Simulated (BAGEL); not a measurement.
**SiNH4ClO (SMILES N[SiH](O)Cl) at 3 levels**

Aim: a comparison of 3 runs (B3LYP/6-31G*, PBE0/6-31G*, RI-MP2/6-31G*) of SiNH4ClO. 

The results are computed with BAGEL 1.2.2.

2 further runs of the same task are left out: 2 set aside as unsound or not needed.

### 1 The structure to begin with

The species is SiNH4ClO (8 atoms), meant as a singlet with charge 0. As SMILES, `N[SiH](O)Cl`. The coordinates come from a PBE0-D4/def2-TZVP relaxation. This is one conformer, not always the lowest.

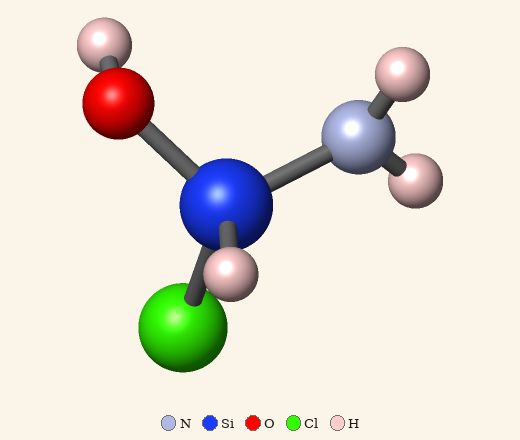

The structure, seen from a chosen angle (nitrogen light blue, silicon blue, oxygen red, chlorine green, hydrogen pink).

### 2 A single-point energy at B3LYP/6-31G(d) (density fitting with qzvpp-jkfit, spherical functions) (run 1)

dft.json reads:

```json
{ "bagel": [

{
  "title": "molecule",
  "basis": "6-31gs.json",
  "df_basis": "qzvpp-jkfit",
  "angstrom": true,
  "geometry": [
    { "atom": "N", "xyz": [      -0.749800,       0.885600,      -0.289000 ] },
    { "atom": "Si", "xyz": [       0.524400,      -0.226200,      -0.115300 ] },
    { "atom": "O", "xyz": [       0.551300,      -0.861300,       1.386900 ] },
    { "atom": "Cl", "xyz": [       0.173100,      -1.641600,      -1.566900 ] },
    { "atom": "H", "xyz": [      -1.217200,       0.998000,      -1.172700 ] },
    { "atom": "H", "xyz": [      -0.806900,       1.712400,       0.283000 ] },
    { "atom": "H", "xyz": [       1.896700,       0.277200,      -0.308600 ] },
    { "atom": "H", "xyz": [      -0.279500,      -1.201200,       1.726700 ] }
  ]
},

{
  "title": "ks",
  "xc_func": "b3lyp"
},

{
  "title": "print",
  "file": "orbitals.molden",
  "orbitals": true
}

]}
```

The basis set 6-31G* is read from a file made from the Basis Set Exchange's data (not shown).

Run with:

```console
$ BAGEL_NUM_THREADS=1 BAGEL dft.json > dft.out
```

Output:

```text
* using 1 threads per process

  ===============================================================
  ===============================================================

  *** Geometry ***

  { "atom" : "N", "xyz" : [     -1.416917,      1.673541,     -0.546131 ] },
  { "atom" : "Si", "xyz" : [      0.990972,     -0.427456,     -0.217885 ] },
  { "atom" : "O", "xyz" : [      1.041806,     -1.627621,      2.620861 ] },
  { "atom" : "Cl", "xyz" : [      0.327112,     -3.102174,     -2.961012 ] },
  { "atom" : "H", "xyz" : [     -2.300175,      1.885947,     -2.216082 ] },
  { "atom" : "H", "xyz" : [     -1.524820,      3.235967,      0.534792 ] },
  { "atom" : "H", "xyz" : [      3.584244,      0.523832,     -0.583169 ] },
  { "atom" : "H", "xyz" : [     -0.528178,     -2.269939,      3.262990 ] },

  Number of auxiliary basis functions:      482

  Since a DF basis is specified, we compute 2- and 3-index integrals:
    o Being stored without compression. Storage requirement is 0.020 GB

  Number of basis functions:       72
  Number of electrons      :       50

    * METHOD: MOLECULE                             0.24

  *** Kohn-Sham DFT ***

    * Removing 14844 points whose weight is below 1.00e-10
    * Grid points: 104404

  === Nuclear Repulsion ===
   228.7590917734

       - DIIS with orbital gradients will be used.

  === KS iteration (b3lyp / 6-31gs.json) ===
      0       -851.77179210          0.14367909           0.33
      1       -826.00402662          0.16767459           0.32
      2       -833.77872759          0.12931736           0.32
      3       -863.33476329          0.12546405           0.32
      4       -881.40196724          0.04038827           0.32
      5       -882.00714399          0.02162601           0.31
      6       -882.14440574          0.00998283           0.32
      7       -882.17522288          0.00371272           0.31
      8       -882.18185360          0.00082303           0.32
      9       -882.18243939          0.00014637           0.32
     10       -882.18245141          0.00003727           0.32
     11       -882.18245183          0.00001357           0.31
     12       -882.18245189          0.00000312           0.31
     13       -882.18245189          0.00000099           0.31
     14       -882.18245189          0.00000039           0.31
     15       -882.18245189          0.00000006           0.31
     16       -882.18245189          0.00000002           0.31
     17       -882.18245189          0.00000000           0.31
    * SCF iteration converged.

    * Permanent dipole moment:
           (    0.704667,    -0.858237,    -0.320033) a.u.

    * METHOD: KS                                   6.17

    * METHOD: PRINT                                0.01

  ===============================================================
```

Wall time 6.6 s (1 thread of Arm Neoverse V1, shared host); peak memory 0.39 GiB.

### 3 The energy at PBE0/6-31G(d) (density fitting with qzvpp-jkfit, spherical functions) (run 2)

dft.json reads:

```json
{ "bagel" : [

{
  "title" : "molecule",
  "basis" : "6-31gs.json",
  "df_basis" : "qzvpp-jkfit",
  "angstrom" : true,
  "geometry" : [
    { "atom" : "N", "xyz" : [   -0.749800,    0.885600,   -0.289000 ] },
    { "atom" : "Si", "xyz" : [    0.524400,   -0.226200,   -0.115300 ] },
    { "atom" : "O", "xyz" : [    0.551300,   -0.861300,    1.386900 ] },
    { "atom" : "Cl", "xyz" : [    0.173100,   -1.641600,   -1.566900 ] },
    { "atom" : "H", "xyz" : [   -1.217200,    0.998000,   -1.172700 ] },
    { "atom" : "H", "xyz" : [   -0.806900,    1.712400,    0.283000 ] },
    { "atom" : "H", "xyz" : [    1.896700,    0.277200,   -0.308600 ] },
    { "atom" : "H", "xyz" : [   -0.279500,   -1.201200,    1.726700 ] }
  ]
},
{
  "title" : "ks",
  "xc_func" : "pbe0"
},
{
  "title" : "print",
  "file" : "orbitals.molden",
  "orbitals" : true
}

]}
```

The basis set 6-31G* is read from a file made from the Basis Set Exchange's data (not shown).

Run with:

```console
$ BAGEL_NUM_THREADS=1 BAGEL dft.json > dft.out
```

Output:

```text
* using 1 threads per process

  ===============================================================
  ===============================================================

  *** Geometry ***

  { "atom" : "N", "xyz" : [     -1.416917,      1.673541,     -0.546131 ] },
  { "atom" : "Si", "xyz" : [      0.990972,     -0.427456,     -0.217885 ] },
  { "atom" : "O", "xyz" : [      1.041806,     -1.627621,      2.620861 ] },
  { "atom" : "Cl", "xyz" : [      0.327112,     -3.102174,     -2.961012 ] },
  { "atom" : "H", "xyz" : [     -2.300175,      1.885947,     -2.216082 ] },
  { "atom" : "H", "xyz" : [     -1.524820,      3.235967,      0.534792 ] },
  { "atom" : "H", "xyz" : [      3.584244,      0.523832,     -0.583169 ] },
  { "atom" : "H", "xyz" : [     -0.528178,     -2.269939,      3.262990 ] },

  Number of auxiliary basis functions:      482

  Since a DF basis is specified, we compute 2- and 3-index integrals:
    o Being stored without compression. Storage requirement is 0.020 GB

  Number of basis functions:       72
  Number of electrons      :       50

    * METHOD: MOLECULE                             0.24

  *** Kohn-Sham DFT ***

    * Removing 14844 points whose weight is below 1.00e-10
    * Grid points: 104404

  === Nuclear Repulsion ===
   228.7590917734

       - DIIS with orbital gradients will be used.

  === KS iteration (pbe0 / 6-31gs.json) ===
      0       -851.37392636          0.14346501           0.31
      1       -824.18176073          0.16845091           0.30
      2       -833.83598494          0.12888069           0.30
      3       -863.56388138          0.12266401           0.30
      4       -881.00108722          0.03944343           0.30
      5       -881.58540047          0.01982703           0.30
      6       -881.69931885          0.00933421           0.31
      7       -881.72693891          0.00359535           0.31
      8       -881.73354127          0.00070900           0.30
      9       -881.73399478          0.00014902           0.30
     10       -881.73400769          0.00003682           0.30
     11       -881.73400812          0.00000488           0.31
     12       -881.73400813          0.00000181           0.30
     13       -881.73400813          0.00000088           0.30
     14       -881.73400813          0.00000020           0.30
     15       -881.73400813          0.00000009           0.30
     16       -881.73400813          0.00000002           0.31
     17       -881.73400813          0.00000001           0.31
    * SCF iteration converged.

    * Permanent dipole moment:
           (    0.709603,    -0.876049,    -0.326194) a.u.

    * METHOD: KS                                   5.97

    * METHOD: PRINT                                0.01

  ===============================================================
```

Run time: 6.6 s. Hardware: 1 thread of Arm Neoverse V1, shared host; peak memory 0.39 GiB.

### 4 A single-point energy at RI-MP2/6-31G(d) (density fitting with qzvpp-jkfit, spherical functions) (run 3)

input.json reads:

```json
{ "bagel" : [

{
  "title" : "molecule",
  "basis" : "6-31gs.json",
  "df_basis" : "qzvpp-jkfit",
  "angstrom" : true,
  "geometry" : [
    { "atom" : "N", "xyz" : [      -0.749800,       0.885600,      -0.289000 ] },
    { "atom" : "Si", "xyz" : [       0.524400,      -0.226200,      -0.115300 ] },
    { "atom" : "O", "xyz" : [       0.551300,      -0.861300,       1.386900 ] },
    { "atom" : "Cl", "xyz" : [       0.173100,      -1.641600,      -1.566900 ] },
    { "atom" : "H", "xyz" : [      -1.217200,       0.998000,      -1.172700 ] },
    { "atom" : "H", "xyz" : [      -0.806900,       1.712400,       0.283000 ] },
    { "atom" : "H", "xyz" : [       1.896700,       0.277200,      -0.308600 ] },
    { "atom" : "H", "xyz" : [      -0.279500,      -1.201200,       1.726700 ] }
  ]
},

{ "title" : "hf" },

{ "title" : "mp2", "ncore" : 12 }

]}
```

The basis set 6-31G* is read from a file made from the Basis Set Exchange's data (not shown).

Run with:

```console
$ BAGEL_NUM_THREADS=1 BAGEL input.json > input.out
```

Output:

```text
* using 1 threads per process

  ===============================================================
  ===============================================================

  *** Geometry ***

  { "atom" : "N", "xyz" : [     -1.416917,      1.673541,     -0.546131 ] },
  { "atom" : "Si", "xyz" : [      0.990972,     -0.427456,     -0.217885 ] },
  { "atom" : "O", "xyz" : [      1.041806,     -1.627621,      2.620861 ] },
  { "atom" : "Cl", "xyz" : [      0.327112,     -3.102174,     -2.961012 ] },
  { "atom" : "H", "xyz" : [     -2.300175,      1.885947,     -2.216082 ] },
  { "atom" : "H", "xyz" : [     -1.524820,      3.235967,      0.534792 ] },
  { "atom" : "H", "xyz" : [      3.584244,      0.523832,     -0.583169 ] },
  { "atom" : "H", "xyz" : [     -0.528178,     -2.269939,      3.262990 ] },

  Number of auxiliary basis functions:      482

  Since a DF basis is specified, we compute 2- and 3-index integrals:
    o Being stored without compression. Storage requirement is 0.020 GB

  Number of basis functions:       72
  Number of electrons      :       50

    * METHOD: MOLECULE                             0.24

  *** RHF ***

  === Nuclear Repulsion ===
   228.7590917734

      * DIIS with orbital gradients will be used.

  === RHF iteration (6-31gs.json) ===
      0       -879.91071462          0.02464751           0.06
      1       -880.08437980          0.01424117           0.06
      2       -880.16078173          0.00147951           0.06
      3       -880.16186124          0.00048398           0.06
      4       -880.16197806          0.00009976           0.06
      5       -880.16198347          0.00002517           0.06
      6       -880.16198402          0.00000910           0.06
      7       -880.16198410          0.00000196           0.06
      8       -880.16198411          0.00000077           0.06
      9       -880.16198411          0.00000026           0.06
     10       -880.16198411          0.00000009           0.06
     11       -880.16198411          0.00000003           0.06
     12       -880.16198411          0.00000001           0.06
    * SCF iteration converged.

    * Permanent dipole moment:
           (    0.695524,    -0.927758,    -0.303967) a.u.

    * METHOD: HF                                   0.96

  *** RHF ***

  === Nuclear Repulsion ===
   228.7590917734

      * DIIS with orbital gradients will be used.

  === RHF iteration (6-31gs.json) ===
      0       -880.16198411          0.00000000           0.06
    * SCF iteration converged.

    * Permanent dipole moment:
           (    0.695523,    -0.927758,    -0.303967) a.u.

  === DF-MP2 calculation ===

    * freezing 12 orbitals
    * 3-index integral transformation done
    * assembly done

      MP2 correlation energy:   -0.5454273608      0.03

      MP2 total energy:       -880.7074114690

    * METHOD: MP2                                  0.16

  ===============================================================
```

It took 1.5 s on 1 thread of Arm Neoverse V1, shared host; peak memory 0.1 GiB.

### 5 Overview of the runs

| run | level | frozen core orbitals | energy (Eh) | dipole moment (D) | HOMO energy (eV) | LUMO energy (eV) | wall time |
| --- | --- | --- | --- | --- | --- | --- | --- |
| 1 | B3LYP/6-31G* (density fitting with qzvpp-jkfit, spherical functions) | – | -882.182452 | 2.94 | -7.47 | 1.19 | 6.6 s |
| 2 | PBE0/6-31G* (density fitting with qzvpp-jkfit, spherical functions) | – | -881.734008 | 2.98 | -7.79 | 1.48 | 6.6 s |
| 3 | RI-MP2/6-31G* (density fitting with qzvpp-jkfit, spherical functions) | 12 | -880.707411 | – | – | – | 1.5 s |

### 6 Outcome

| quantity | value |
| --- | --- |
| run 3: total energy | -880.70741 Eh |
| run 3: correlation energy (12 core orbitals frozen) | -545.4 mEh |

What this shows: Totals of different functionals can't be ranked against each other. All runs together took 15 s, the longest 6.6 s.
